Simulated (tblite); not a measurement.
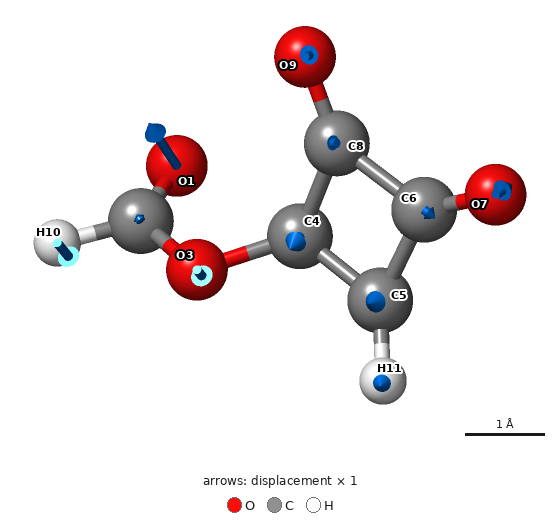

A relaxation of C5H2O4 (charge +1, multiplicity 2). The starting structure is drawn; blue arrows show the displacements, at their true length. The two geometries are superimposed by the best rigid fit.

The picture is a ball-and-stick view, seen at a tilt.

Theory: GFN2-xTB geometry optimisation, gas phase (tblite). 

### Describe the change and its energy.

The largest move after the best rigid fit is that of an O atom, 1.04 Å. By element the largest moves are O 1.04 Å, H 0.69 Å, C 0.38 Å. Some distances before and after: C–C 1.495 → 1.832 Å, C–O 1.376 → 1.296 Å, C–C 1.444 → 1.378 Å, C–O 1.218 → 1.172 Å. Bond angles that change, for instance: C–C–O 135.4° → 152.4°, C–C–O 135.9° → 152.0°, C–O–C 108.6° → 123.1°. After 70 geometry steps the energy has fallen by 175.2 kJ/mol. The run took 0.39 s on 1 thread of Arm Neoverse V1, with other jobs on the host.
